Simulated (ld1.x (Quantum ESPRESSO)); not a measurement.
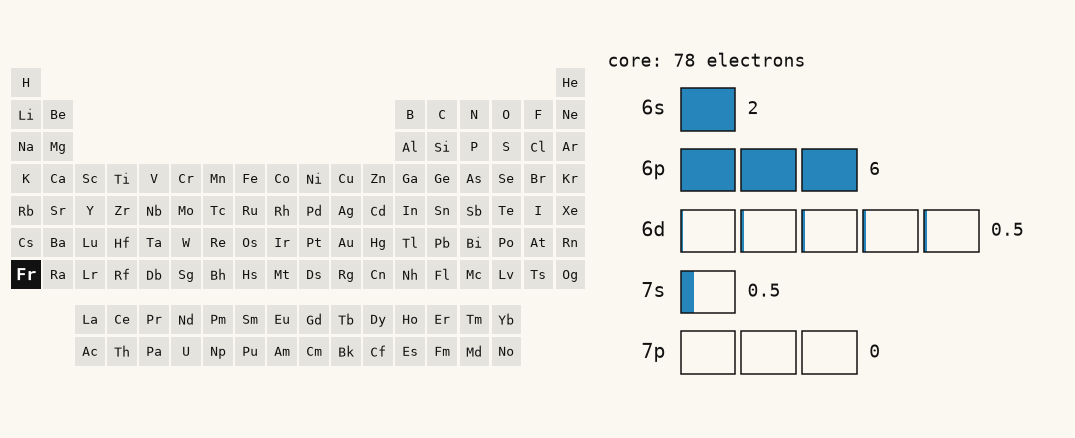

Left, the place of francium in the periodic table; right, the valence shells of the reference configuration: a box for each of the 2l + 1 orbitals, shaded by the share of the shell that is filled, with the electron count at the right.

Run report: Fr, pseudopotential generation (part 1 of 2)

System: francium (Fr, Z = 87), core [Xe] 4f14 5d10, reference valence 6s2 6p6 6d0.5 7s0.5 7p0, valence charge 9.
Method: PAW potential, PBE, fully relativistic, made with ld1.x (Quantum ESPRESSO) 7.5.

**Input**
```
 &input
   title='Fr', zed=87., rel=2, dft='PBE', iswitch=3,
   config='[Rn] 6d0.5 7s0.5 7p0', rel_dist='average',
   nld=5, rlderiv=5.90, eminld=-4.0, emaxld=5.0, deld=0.02
 /
 &inputp
   pseudotype=3, lpaw=.true., tm=.true., lloc=-1, rcloc=2.96,
   nlcc=.true., new_core_ps=.true., rcore=3.15,
   which_augfun='PSQ', rmatch_augfun_nc=.true.,
   file_pseudopw='Fr.UPF', file_wfcaegen='ae.wfc', file_wfcncgen='nc.wfc', file_beta='beta', file_chi='chi', file_wfcusgen='us.wfc'
 /
6
6S  1  0   2.00   0.00  3.20  3.90  0.0
7S  2  0   0.50   0.00  3.20  3.90  0.0
6P  2  1   6.00   0.00  3.96  4.40  0.0
7P  3  1   0.00   0.00  3.96  4.40  0.0
6D  3  2   0.50   0.00  5.16  5.46  0.0
6D  3  2   0.00   0.40  5.16  5.46  0.0
 &test
   configts(1)='6s2 6p6 6d0.5 7s0.5 7p0'
 /
```

**Input of the test run**
```
 &input
   title='Fr', zed=87., rel=2, dft='PBE', iswitch=2,
   config='[Rn] 6d0.5 7s0.5 7p0', rel_dist='average'
 /
 &test
   file_pseudo='Fr.UPF', nconf=8,
   configts(1)='6s2 6p6 6d0.5 7s0.5 7p0',
   configts(2)='6s2 6p6 6d0 7s1 7p0',
   configts(3)='6s2 6p6 6d0 7s0 7p0',
   configts(4)='6s2 6p6 6d0 7s0.5 7p0',
   configts(5)='6s2 6p6 6d0 7s0 7p1',
   configts(6)='6s2 6p5 6d0 7s1 7p0',
   configts(7)='6s2 6p6 6d1 7s0 7p0',
   configts(8)='6s1 6p6 6d0 7s1 7p0'
 /
```

Run as:
```bash
ld1.x < Fr.in > Fr.out
```

**Log**
```
     Program LD1 v.7.5
 classical turning point too close to mesh           7           0          -1
 classical turning point too close to mesh           7           1           1
 classical turning point too close to mesh           7           1          -2
     --------------------------- All-electron run ----------------------------

     Fr
     dirac relativistic calculation

     atomic number is 87.00
     dft =PBE   lsd =0 sic =0 latt =0  beta=0.20 tr2=1.0E-14
     Exchange-correlation= PBE
                           (   1   4   3   4   0   0   0)
     mesh =1287 r(mesh) = 100.39294 a.u. xmin = -7.00 dx = 0.01250
     1 Ry =  13.60569312 eV, c = 137.03599908

     n l j   nl                  e(Ry)          e(Ha)          e(eV)
     Spin orbit split results
     1 0 0.5 1S 1( 2.00)     -7438.9310     -3719.4655   -101211.8121
     2 0 0.5 2S 1( 2.00)     -1359.4441      -679.7220    -18496.1791
     2 1 0.5 2P 1( 2.00)     -1308.1184      -654.0592    -17797.8575
     2 1 1.5 2P 1( 4.00)     -1094.2197      -547.1098    -14887.6173
     3 0 0.5 3S 1( 2.00)      -335.2706      -167.6353     -4561.5883
     3 1 0.5 3P 1( 2.00)      -312.0585      -156.0292     -4245.7716
     3 1 1.5 3P 1( 4.00)      -263.5203      -131.7602     -3585.3769
     4 0 0.5 4S 1( 2.00)       -81.1122       -40.5561     -1103.5873
     4 1 0.5 4P 1( 2.00)       -70.8549       -35.4274      -964.0295
     4 1 1.5 4P 1( 4.00)       -58.5765       -29.2882      -796.9738
     3 2 1.5 3D 1( 4.00)      -226.1479      -113.0740     -3076.8993
     3 2 2.5 3D 1( 6.00)      -216.0388      -108.0194     -2939.3574
     5 0 0.5 5S 1( 2.00)       -16.2502        -8.1251      -221.0952
     5 1 0.5 5P 1( 2.00)       -12.4899        -6.2449      -169.9336
     5 1 1.5 5P 1( 4.00)        -9.8606        -4.9303      -134.1601
     4 2 1.5 4D 1( 4.00)       -42.0643       -21.0322      -572.3146
     4 2 2.5 4D 1( 6.00)       -39.7811       -19.8906      -541.2495
     6 0 0.5 6S 1( 2.00)        -2.1012        -1.0506       -28.5880
     5 2 1.5 5D 1( 4.00)        -4.4501        -2.2250       -60.5461
     5 2 2.5 5D 1( 6.00)        -4.0853        -2.0427       -55.5835
     4 3 2.5 4F 1( 6.00)       -18.1976        -9.0988      -247.5907
     4 3 3.5 4F 1( 8.00)       -17.6377        -8.8188      -239.9727
     6 1 0.5 6P 1( 2.00)        -1.1677        -0.5838       -15.8870
     6 1 1.5 6P 1( 4.00)        -0.8331        -0.4166       -11.3350
     6 2 1.5 6D 1( 0.20)        -0.0357        -0.0178        -0.4852
     6 2 2.5 6D 1( 0.30)        -0.0303        -0.0152        -0.4125
     7 0 0.5 7S 1( 0.50)        -0.1740        -0.0870        -2.3681
     7 1 0.5 7P 1( 0.00)        -0.0697        -0.0348        -0.9483
     7 1 1.5 7P 1( 0.00)        -0.0556        -0.0278        -0.7564
     Averaged results
     1 0     1S 1( 2.00)     -7438.9310     -3719.4655   -101211.8121
     2 0     2S 1( 2.00)     -1359.4441      -679.7220    -18496.1791
     2 1     2P 1( 6.00)     -1165.5193      -582.7596    -15857.6973
     3 0     3S 1( 2.00)      -335.2706      -167.6353     -4561.5883
     3 1     3P 1( 6.00)      -279.6997      -139.8499     -3805.5085
     4 0     4S 1( 2.00)       -81.1122       -40.5561     -1103.5873
     4 1     4P 1( 6.00)       -62.6693       -31.3346      -852.6591
     3 2     3D 1(10.00)      -220.0824      -110.0412     -2994.3742
     5 0     5S 1( 2.00)       -16.2502        -8.1251      -221.0952
     5 1     5P 1( 6.00)       -10.7370        -5.3685      -146.0846
     4 2     4D 1(10.00)       -40.6944       -20.3472      -553.6755
     6 0     6S 1( 2.00)        -2.1012        -1.0506       -28.5880
     5 2     5D 1(10.00)        -4.2312        -2.1156       -57.5686
     4 3     4F 1(14.00)       -17.8776        -8.9388      -243.2376
     6 1     6P 1( 6.00)        -0.9446        -0.4723       -12.8523
     6 2     6D 1( 0.50)        -0.0325        -0.0162        -0.4416
     7 0     7S 1( 0.50)        -0.1740        -0.0870        -2.3681
     7 1     7P 1( 0.00)        -0.0603        -0.0301        -0.8203

     final scf error:  1.4E-15 reached in  28 iterations

     Etot =  -48657.451683 Ry,  -24328.725841 Ha, -662018.355741 eV

     Ekin =   58061.553560 Ry,   29030.776780 Ha,  789967.679984 eV
     Encl = -124293.898862 Ry,  -62146.949431 Ha,-1691104.644972 eV
     Eh   =   18440.909471 Ry,    9220.454735 Ha,  250901.355170 eV
     Exc  =    -866.015852 Ry,    -433.007926 Ha,  -11782.745923 eV

     normalization and overlap integrals

     s(1S/1S) =  1.000000  <r> =   0.0148  <r2> =    0.0003  r(max) =   0.0090
     s(2S/2S) =  1.000000  <r> =   0.0614  <r2> =    0.0045  r(max) =   0.0528
     s(2P/2P) =  1.000000  <r> =   0.0501  <r2> =    0.0032  r(max) =   0.0386
     s(2P/2P) =  1.000000  <r> =   0.0597  <r2> =    0.0043  r(max) =   0.0466
     s(3S/3S) =  1.000000  <r> =   0.1598  <r2> =    0.0294  r(max) =   0.1491
     s(3P/3P) =  1.000000  <r> =   0.1506  <r2> =    0.0265  r(max) =   0.1383
     s(3P/3P) =  1.000000  <r> =   0.1679  <r2> =    0.0328  r(max) =   0.1548
     s(4S/4S) =  1.000000  <r> =   0.3499  <r2> =    0.1383  r(max) =   0.3317
     s(4P/4P) =  1.000000  <r> =   0.3495  <r2> =    0.1392  r(max) =   0.3276
     s(4P/4P) =  1.000000  <r> =   0.3849  <r2> =    0.1684  r(max) =   0.3621
     s(3D/3D) =  1.000000  <r> =   0.1453  <r2> =    0.0248  r(max) =   0.1205
     s(3D/3D) =  1.000000  <r> =   0.1505  <r2> =    0.0264  r(max) =   0.1236
     s(5S/5S) =  1.000000  <r> =   0.7505  <r2> =    0.6301  r(max) =   0.7023
     s(5P/5P) =  1.000000  <r> =   0.7893  <r2> =    0.7004  r(max) =   0.7291
     s(5P/5P) =  1.000000  <r> =   0.8719  <r2> =    0.8545  r(max) =   0.8058
     s(4D/4D) =  1.000000  <r> =   0.3850  <r2> =    0.1710  r(max) =   0.3531
     s(4D/4D) =  1.000000  <r> =   0.3960  <r2> =    0.1807  r(max) =   0.3621
     s(6S/6S) =  1.000000  <r> =   1.7665  <r2> =    3.5009  r(max) =   1.5826
     s(5D/5D) =  1.000000  <r> =   1.0167  <r2> =    1.1804  r(max) =   0.8906
     s(5D/5D) =  1.000000  <r> =   1.0495  <r2> =    1.2585  r(max) =   0.9246
     s(4F/4F) =  1.000000  <r> =   0.3945  <r2> =    0.1839  r(max) =   0.3116
     s(4F/4F) =  1.000000  <r> =   0.4002  <r2> =    0.1892  r(max) =   0.3156
     s(6P/6P) =  1.000000  <r> =   2.0551  <r2> =    4.7861  r(max) =   1.7711
     s(6P/6P) =  1.000000  <r> =   2.3501  <r2> =    6.2807  r(max) =   2.0069
     s(6D/6D) =  1.000000  <r> =   6.9253  <r2> =   62.3410  r(max) =   4.0414
     s(6D/6D) =  1.000000  <r> =   7.6411  <r2> =   75.4280  r(max) =   4.7545
     s(7S/7S) =  1.000000  <r> =   5.4973  <r2> =   34.5748  r(max) =   4.5226
     s(7P/7P) =  1.000000  <r> =   7.9648  <r2> =   73.2999  r(max) =   6.4986
     s(7P/7P) =  1.000000  <r> =   9.0575  <r2> =   94.3598  r(max) =   7.4565

     ------------------------ End of All-electron run ------------------------

     --------------------- Generating PAW atomic setup --------------------

      Generating local potential from pseudized AE potential:
      Matching radius rcloc =   2.9600

      Local pseudo, rcloc= 2.957 Estimated cut-off energy=     2.87 Ry

      Computing core charge for nlcc:

       r > 3.19 : true rho core
      Core charge pseudized with two Bessel functions
      Integrated core pseudo-charge :   0.29

     Fully relativistic calculation: |psi|^2

     Wfc 6S LC norm =  0.99980837 SC norm =  0.00019163 missing  0.00000000
     Speed at rcutus      0.119 a.u.,  v/c =  0.000867,  (v/c)^2 = -0.00000075

     Wfc 7S LC norm =  0.99998205 SC norm =  0.00001750 missing  0.00000045
     Speed at rcutus      0.262 a.u.,  v/c =  0.001913,  (v/c)^2 =  0.00000366

     Wfc 6P LC norm =  0.99986042 SC norm =  0.00013958 missing  0.00000000
     Speed at rcutus      0.104 a.u.,  v/c =  0.000757,  (v/c)^2 = -0.00000057

     Wfc 6P LC norm =  0.99989402 SC norm =  0.00010597 missing  0.00000001
     Speed at rcutus      0.127 a.u.,  v/c =  0.000930,  (v/c)^2 = -0.00000086

     Wfc 7P LC norm =  0.99999256 SC norm =  0.00000739 missing  0.00000005
     Speed at rcutus      0.168 a.u.,  v/c =  0.001227,  (v/c)^2 =  0.00000150

     Wfc 7P LC norm =  0.99999429 SC norm =  0.00000489 missing  0.00000082
     Speed at rcutus      0.124 a.u.,  v/c =  0.000905,  (v/c)^2 =  0.00000082

     Wfc 6D LC norm =  0.99998679 SC norm =  0.00001314 missing  0.00000007
     Speed at rcutus      0.160 a.u.,  v/c =  0.001168,  (v/c)^2 =  0.00000136

     Wfc 6D LC norm =  0.99998956 SC norm =  0.00000937 missing  0.00000108
     Speed at rcutus      0.157 a.u.,  v/c =  0.001147,  (v/c)^2 =  0.00000132
      Wfc-us  6S rcutus= 3.893  Estimated cut-off energy=     3.93 Ry
      Wfc-us  7S rcutus= 3.893  Estimated cut-off energy=     7.96 Ry
      Wfc-us  6P rcutus= 4.411  Estimated cut-off energy=     4.63 Ry
      Wfc-us  6P rcutus= 4.411  Estimated cut-off energy=     4.50 Ry
      Wfc-us  7P rcutus= 4.411  Estimated cut-off energy=     8.63 Ry
      Wfc-us  7P rcutus= 4.411  Estimated cut-off energy=     8.45 Ry
      Wfc-us  6D rcutus= 5.524  Estimated cut-off energy=     3.67 Ry
      Wfc-us  6D rcutus= 5.524  Estimated cut-off energy=     3.65 Ry
      Wfc-us  6D rcutus= 5.524  Estimated cut-off energy=     6.95 Ry
      Wfc-us  6D rcutus= 5.524  Estimated cut-off energy=     6.84 Ry

     Required augmentation: PSQ   radius:    5.460000
      Problem with multipole  7  2:  7  2 l3=  4     -0.0000112
      Problem with multipole  7  2:  8  2 l3=  4     -0.0000109
      Problem with multipole  7  2:  9  2 l3=  4     -0.0000542
      Problem with multipole  7  2: 10  2 l3=  4     -0.0000455
      Problem with multipole  8  2:  8  2 l3=  4     -0.0000108
      Problem with multipole  8  2:  9  2 l3=  4     -0.0000542
      Problem with multipole  8  2: 10  2 l3=  4     -0.0000449
      Problem with multipole  9  2:  9  2 l3=  4      0.0000428
      Problem with multipole  9  2: 10  2 l3=  4      0.0000348
      Problem with multipole 10  2: 10  2 l3=  4      0.0000283

     Q pseudized with Bessel functions
     Expected ecutrho=      25.3200 due to l1=  0   l2=  2

     Estimated PAW energy = -895.715852 Ryd

     The PAW screened D coefficients
    -0.63779     1.44949     0.00000     0.00000     0.00000     0.00000
     0.00000     0.00000     0.00000     0.00000
     1.44949     1.76504     0.00000     0.00000     0.00000     0.00000
     0.00000     0.00000     0.00000     0.00000
     0.00000     0.00000    -0.85753     0.00000     0.35889     0.00000
     0.00000     0.00000     0.00000     0.00000
     0.00000     0.00000     0.00000    -0.33807     0.00000     0.32310
     0.00000     0.00000     0.00000     0.00000
     0.00000     0.00000     0.35889     0.00000     0.41526     0.00000
     0.00000     0.00000     0.00000     0.00000
     0.00000     0.00000     0.00000     0.32310     0.00000     0.24155
     0.00000     0.00000     0.00000     0.00000
     0.00000     0.00000     0.00000     0.00000     0.00000     0.00000
    -0.00721     0.00000     0.05987     0.00000
     0.00000     0.00000     0.00000     0.00000     0.00000     0.00000
     0.00000    -0.00185     0.00000     0.05002
     0.00000     0.00000     0.00000     0.00000     0.00000     0.00000
     0.05987     0.00000    -0.01915     0.00000
     0.00000     0.00000     0.00000     0.00000     0.00000     0.00000
     0.00000     0.05002     0.00000     0.00868

     The PAW descreened D coefficients (US)
     1.94066     0.31955     0.00000     0.00000     0.00000     0.00000
     0.00000     0.00000     0.00000     0.00000
     0.31955    -0.89161     0.00000     0.00000     0.00000     0.00000
     0.00000     0.00000     0.00000     0.00000
     0.00000     0.00000     2.15242     0.00000    -0.15597     0.00000
     0.00000     0.00000     0.00000     0.00000
     0.00000     0.00000     0.00000     1.69100     0.00000    -0.07380
     0.00000     0.00000     0.00000     0.00000
     0.00000     0.00000    -0.15597     0.00000    -1.59632     0.00000
     0.00000     0.00000     0.00000     0.00000
     0.00000     0.00000     0.00000    -0.07380     0.00000    -0.75958
     0.00000     0.00000     0.00000     0.00000
     0.00000     0.00000     0.00000     0.00000     0.00000     0.00000
     0.34990     0.00000     0.25849     0.00000
     0.00000     0.00000     0.00000     0.00000     0.00000     0.00000
     0.00000     0.26032     0.00000     0.25015
     0.00000     0.00000     0.00000     0.00000     0.00000     0.00000
     0.25849     0.00000    -1.20102     0.00000
     0.00000     0.00000     0.00000     0.00000     0.00000     0.00000
     0.00000     0.25015     0.00000    -0.79338

     ------------------- End of pseudopotential generation -------------------

 classical turning point too close to mesh           7           0          -1
 classical turning point too close to mesh           7           1           1
 classical turning point too close to mesh           7           1          -2
     --------------------------- All-electron run ----------------------------

     Fr
     dirac relativistic calculation

     atomic number is 87.00
     dft = SLA  PW   PBX  PBC   lsd =0 sic =0 latt =0  beta=0.20 tr2=1.0E-14
     Exchange-correlation=  SLA  PW   PBX  PBC
                           (   1   4   3   4   0   0   0)
     mesh =1287 r(mesh) = 100.39294 a.u. xmin = -7.00 dx = 0.01250
     1 Ry =  13.60569312 eV, c = 137.03599908

     n l j   nl                  e(Ry)          e(Ha)          e(eV)
     Spin orbit split results
     1 0 0.5 1S 1( 2.00)     -7438.9310     -3719.4655   -101211.8121
     2 0 0.5 2S 1( 2.00)     -1359.4441      -679.7220    -18496.1791
     2 1 0.5 2P 1( 2.00)     -1308.1184      -654.0592    -17797.8575
     2 1 1.5 2P 1( 4.00)     -1094.2197      -547.1098    -14887.6173
     3 0 0.5 3S 1( 2.00)      -335.2706      -167.6353     -4561.5883
     3 1 0.5 3P 1( 2.00)      -312.0585      -156.0292     -4245.7716
     3 1 1.5 3P 1( 4.00)      -263.5203      -131.7602     -3585.3769
     4 0 0.5 4S 1( 2.00)       -81.1122       -40.5561     -1103.5873
     4 1 0.5 4P 1( 2.00)       -70.8549       -35.4274      -964.0295
     4 1 1.5 4P 1( 4.00)       -58.5765       -29.2882      -796.9738
     3 2 1.5 3D 1( 4.00)      -226.1479      -113.0740     -3076.8993
     3 2 2.5 3D 1( 6.00)      -216.0388      -108.0194     -2939.3574
     5 0 0.5 5S 1( 2.00)       -16.2502        -8.1251      -221.0952
     5 1 0.5 5P 1( 2.00)       -12.4899        -6.2449      -169.9336
     5 1 1.5 5P 1( 4.00)        -9.8606        -4.9303      -134.1601
     4 2 1.5 4D 1( 4.00)       -42.0643       -21.0322      -572.3146
     4 2 2.5 4D 1( 6.00)       -39.7811       -19.8906      -541.2495
     6 0 0.5 6S 1( 2.00)        -2.1012        -1.0506       -28.5880
     5 2 1.5 5D 1( 4.00)        -4.4501        -2.2250       -60.5461
     5 2 2.5 5D 1( 6.00)        -4.0853        -2.0427       -55.5835
     4 3 2.5 4F 1( 6.00)       -18.1976        -9.0988      -247.5907
     4 3 3.5 4F 1( 8.00)       -17.6377        -8.8188      -239.9727
     6 1 0.5 6P 1( 2.00)        -1.1677        -0.5838       -15.8870
     6 1 1.5 6P 1( 4.00)        -0.8331        -0.4166       -11.3350
     6 2 1.5 6D 1( 0.20)        -0.0357        -0.0178        -0.4852
     6 2 2.5 6D 1( 0.30)        -0.0303        -0.0152        -0.4125
     7 0 0.5 7S 1( 0.50)        -0.1740        -0.0870        -2.3681
     7 1 0.5 7P 1( 0.00)        -0.0697        -0.0348        -0.9483
     7 1 1.5 7P 1( 0.00)        -0.0556        -0.0278        -0.7564
     Averaged results
     1 0     1S 1( 2.00)     -7438.9310     -3719.4655   -101211.8121
     2 0     2S 1( 2.00)     -1359.4441      -679.7220    -18496.1791
     2 1     2P 1( 6.00)     -1165.5193      -582.7596    -15857.6973
     3 0     3S 1( 2.00)      -335.2706      -167.6353     -4561.5883
     3 1     3P 1( 6.00)      -279.6997      -139.8499     -3805.5085
     4 0     4S 1( 2.00)       -81.1122       -40.5561     -1103.5873
     4 1     4P 1( 6.00)       -62.6693       -31.3346      -852.6591
     3 2     3D 1(10.00)      -220.0824      -110.0412     -2994.3742
     5 0     5S 1( 2.00)       -16.2502        -8.1251      -221.0952
     5 1     5P 1( 6.00)       -10.7370        -5.3685      -146.0846
     4 2     4D 1(10.00)       -40.6944       -20.3472      -553.6755
     6 0     6S 1( 2.00)        -2.1012        -1.0506       -28.5880
     5 2     5D 1(10.00)        -4.2312        -2.1156       -57.5686
     4 3     4F 1(14.00)       -17.8776        -8.9388      -243.2376
     6 1     6P 1( 6.00)        -0.9446        -0.4723       -12.8523
     6 2     6D 1( 0.50)        -0.0325        -0.0162        -0.4416
     7 0     7S 1( 0.50)        -0.1740        -0.0870        -2.3681
     7 1     7P 1( 0.00)        -0.0603        -0.0301        -0.8203

     final scf error:  1.4E-15 reached in  28 iterations

     Etot =  -48657.451683 Ry,  -24328.725841 Ha, -662018.355741 eV

     Ekin =   58061.553560 Ry,   29030.776780 Ha,  789967.679984 eV
     Encl = -124293.898862 Ry,  -62146.949431 Ha,-1691104.644972 eV
     Eh   =   18440.909471 Ry,    9220.454735 Ha,  250901.355170 eV
     Exc  =    -866.015852 Ry,    -433.007926 Ha,  -11782.745923 eV

     normalization and overlap integrals
```

(Continued in part 2.) Outcome of the run: generated.

Timing: the run behind this took 2.8 s (wall time) on one thread (processor not recorded).
